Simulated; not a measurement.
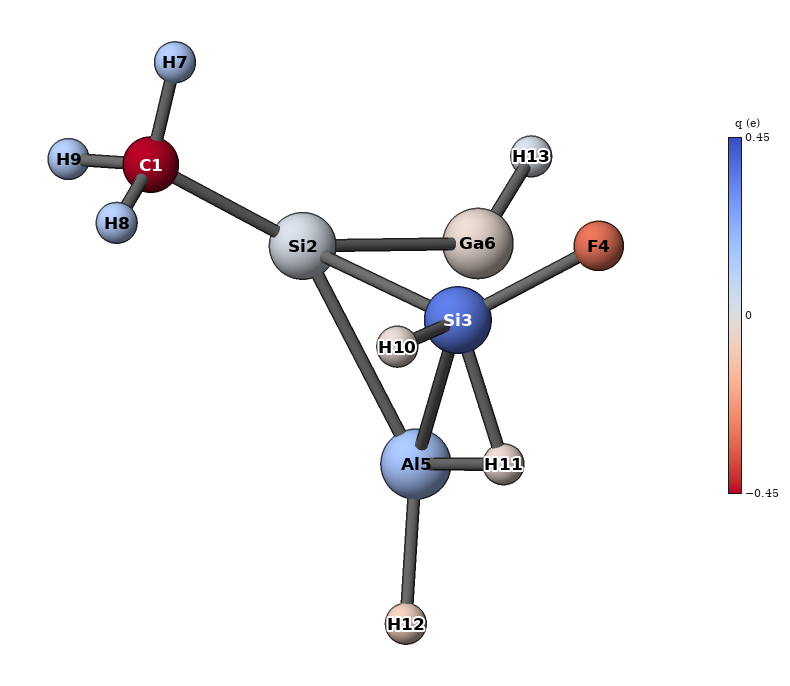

Atoms are coloured by their Mulliken charges. The computed structure is the end point of a PBE0-D4/def2-TZVP optimisation. Method: RKS ωB97M-V/def2-TZVPP.

### Which atom carries the highest charge (most positive or least negative)?

Si3 (0.35 e).

### And the lowest?

C1 (−0.45 e).

Give the Mulliken charges atom by atom.

```csv
atom,value (e)
C1,−0.45
Si2,0.03
Si3,0.35
F4,−0.30
Al5,0.15
Ga6,−0.03
H7,0.13
H8,0.12
H9,0.12
H10,−0.03
H11,−0.04
H12,−0.08
H13,0.03
```

Mulliken values depend strongly on the basis set and can even reverse the polarity of a bond.

Cost: the wB97M-V/def2-TZVPP single point behind this (13 atoms in its input) took 8 s on one NVIDIA H100 GPU, with 2 threads of AMD EPYC 7R13. The host and GPU were shared, and the program was a development build.
